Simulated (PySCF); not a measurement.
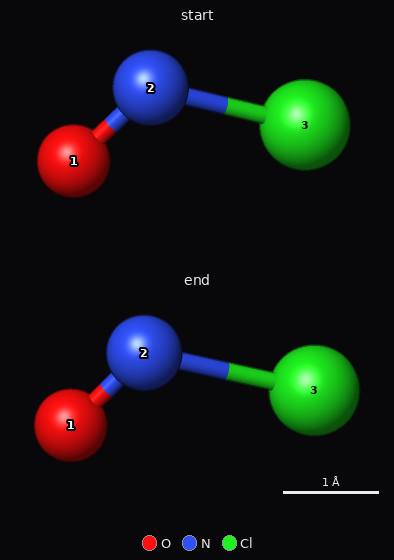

The structure of NOCl before (top) and after (bottom) a relaxation, at one scale.

Style: ball-and-stick. Shown from a free direction.

The start comes from GFN2-xTB. Its atoms were then displaced at random by about 0.01 Å.

Computed with PySCF, PBE0-D3(BJ)/def2-TZVP geometry optimisation, gas phase. 

Describe what moved and what it gained.

After 5 geometry steps the energy has fallen by 0.130 eV. The atom that moves furthest after the best rigid fit is Cl3 (0.10 Å). Largest moves by element: Cl 0.10 Å, N 0.07 Å, O 0.03 Å. Some distances before and after: N2–Cl3 1.778 → 1.943 Å, O1–N2 1.159 → 1.126 Å.

Timing: the PBE0-D3(BJ)/def2-TZVP geometry optimisation behind this (3 atoms in its input) needed 9 s on one thread of Arm Neoverse V2, with a peak memory of 0.38 GiB. The host was shared with other jobs.
